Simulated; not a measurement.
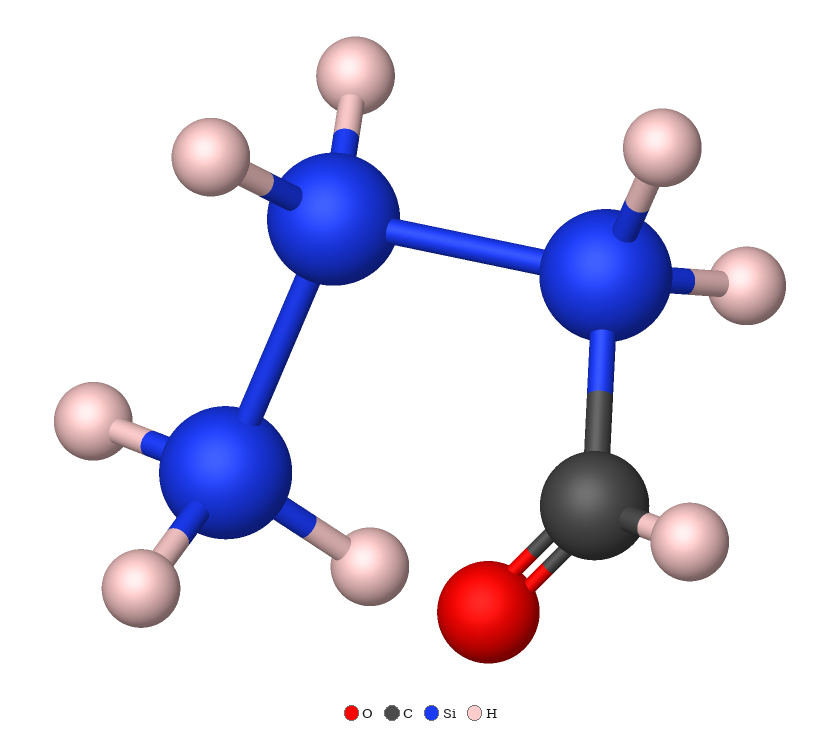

(Drawn from a calculation with the program.)

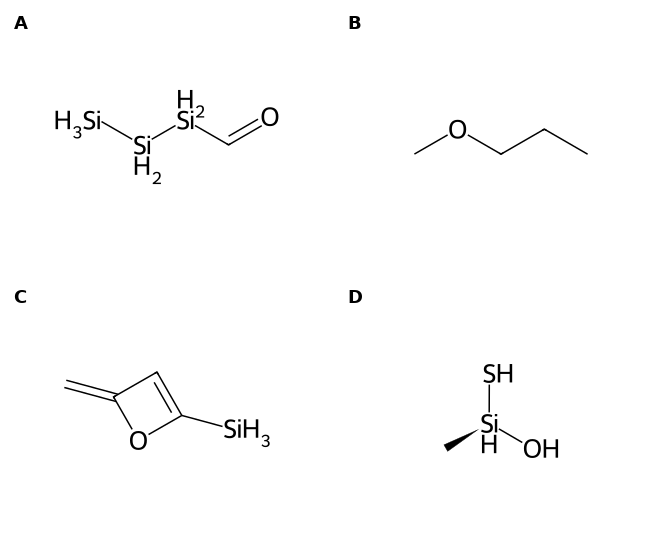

**The first picture shows one of the molecules drawn in the second. Which?**

A, `O=C[SiH2][SiH2][SiH3]`.

Cost: 4 timed runs behind this (inputs of 10 to 15 atoms) took 12 s to 2.3 min of wall time each, on 2 to 4 threads of Arm Neoverse V1 or Arm Neoverse V2. The hosts were shared, and the program was a development build.
